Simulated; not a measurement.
Single-point calculation of C4H6MoO4S4

C4H6MoO4S4 (cis-MoO2(S2COMe)2), set up with RKS r2SCANh/def2-mTZVPP.

The geometry was changed on purpose from one at this level: PBE-D4/def2-SVP.

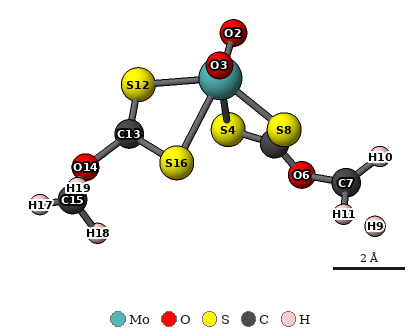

*The structure (ball-and-stick view, seen at a tilt; atoms are numbered from 1 in the order of the input). Sticks mark near contacts.*

## Input file
```yaml
crystal:
  periodic: [false, false, false]
  atoms:
    - {symbol: Mo, position_ang: [0.664137, -0.169646, 2.049133]}
    - {symbol: O, position_ang: [-0.162090, -0.410545, 3.457055]}
    - {symbol: O, position_ang: [2.454476, 0.221011, 2.230311]}
    - {symbol: S, position_ang: [-1.837305, -0.257803, 0.925940]}
    - {symbol: C, position_ang: [-1.628796, 1.226895, 0.856658]}
    - {symbol: O, position_ang: [-2.262637, 2.063847, 0.253416]}
    - {symbol: C, position_ang: [-1.959440, 3.467383, 0.329895]}
    - {symbol: S, position_ang: [-0.037975, 1.845609, 1.160771]}
    - {symbol: H, position_ang: [-3.033223, 4.327115, -0.556925]}
    - {symbol: H, position_ang: [-2.139262, 4.153267, 1.307411]}
    - {symbol: H, position_ang: [-1.394591, 3.817480, -0.602444]}
    - {symbol: S, position_ang: [0.495869, -2.479922, 1.298041]}
    - {symbol: C, position_ang: [0.953544, -2.200199, -0.158298]}
    - {symbol: O, position_ang: [1.436855, -3.022158, -1.427221]}
    - {symbol: C, position_ang: [1.877785, -2.992937, -2.443739]}
    - {symbol: S, position_ang: [1.292373, -0.525385, -0.638795]}
    - {symbol: H, position_ang: [2.040254, -3.821104, -2.833021]}
    - {symbol: H, position_ang: [1.049200, -2.254837, -3.114436]}
    - {symbol: H, position_ang: [2.855991, -2.661789, -2.170089]}
basis:
  gaussian: {orbitals: def2-mTZVPP}
hamiltonian: {xc: {name: r2SCANh}, pseudopotentials: {relativity: scalar}}
multiplicity: 3
```

Launch command:
```bash
dft run in.yaml --threads 2 --pin off --events-out ev --progress --plain --max-ram 32768MiB --backend cuda --devices 0, --max-vram 18GiB
```

## Output
```
Error: YAML parse error: error: line 26 column 1: unknown field `multiplicity`, expected one of crystal, accuracy, basis, kpoints, hamiltonian, magnetization, projection, total_charge, correlation, batch, efield, external_charges, scf, relax, neb, saddle, md, ramp, phonons, dielectric, real_time, elastic, magnetic_configurations, gw, evaluate, workflow, output, checkpoint, execution
  --> <input>:26:1
   |
24 |   gaussian: {orbitals: def2-mTZVPP}
25 | hamiltonian: {xc: {name: r2SCANh}, pseudopotentials: {relativity:…
26 | multiplicity: 3
   | ^ unknown field `multiplicity`, expected one of crystal, accuracy, basis, kpoints, hamiltonian, magnetization, projection, total_charge, correlation, batch, efield, external_charges, scf, relax, neb, saddle, md, ramp, phonons, dielectric, real_time, elastic, magnetic_configurations, gw, evaluate, workflow, output, checkpoint, execution
```

## Outcome

```tsv
quantity	value
outcome	refused by the program
hardware	2 CPU threads and a GPU, shared host
```

## What went wrong

The input was spoiled on purpose: key. The program refused the input: “YAML parse error: error: line 26 column 1: unknown field `multiplicity`, expected one of crystal, accuracy, basis, kpoints, hamiltonian, magnetization, projection, total_charge, correlation, batch, efield, external_charges, scf, relax, neb, saddle, md, ramp, phonons, dielectric, real_time, elastic, …”

Time and hardware: the run behind this (19 atoms in its input) lasted 0.05 s of wall time on one NVIDIA H100 GPU, with 2 threads of AMD EPYC 7R13. The machine and GPU were shared with other jobs. The program was a development build.
